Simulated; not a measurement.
# Band structure of MoSeS

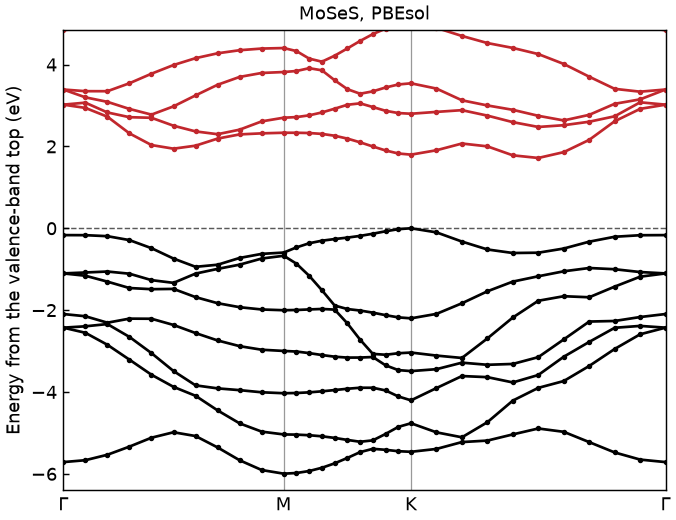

A single layer of MoSeS with a hexagonal cell, 3.2 Å from its lowest to its highest nuclei, a = 3.175 Å in the plane. The plot shows bands taken from a PBEsol calculation by the program (a plane-wave cutoff of 420 eV and 9 × 9 × 1 k-points). Dots are the computed points. Zero is the top of the valence band.

Along this path the valence-band top lies at K and the conduction-band bottom between K and Γ (about 50 % of the way from K). The gap between them is 1.72 eV and indirect; the smallest vertical gap is 1.80 eV, at K. The uppermost set of filled bands, seven in number, spans 6.0 eV on these lines. Gaps from PBEsol tend to fall short of measured ones, often by a third or more. Spin–orbit coupling isn't included.

| point | highest filled (eV) | lowest empty (eV) | difference (eV) |
| --- | --- | --- | --- |
| Γ | −0.17 | 3.02 | 3.19 |
| M | −0.59 | 2.33 | 2.93 |
| K | 0.00 | 1.80 | 1.80 |

The run (SCF and bands, PBEsol, MoSeS, 3 atoms, k-mesh 9×9×1, cutoff 420 eV) took 4.7 s on 4 threads of Arm Neoverse V2, shared host.
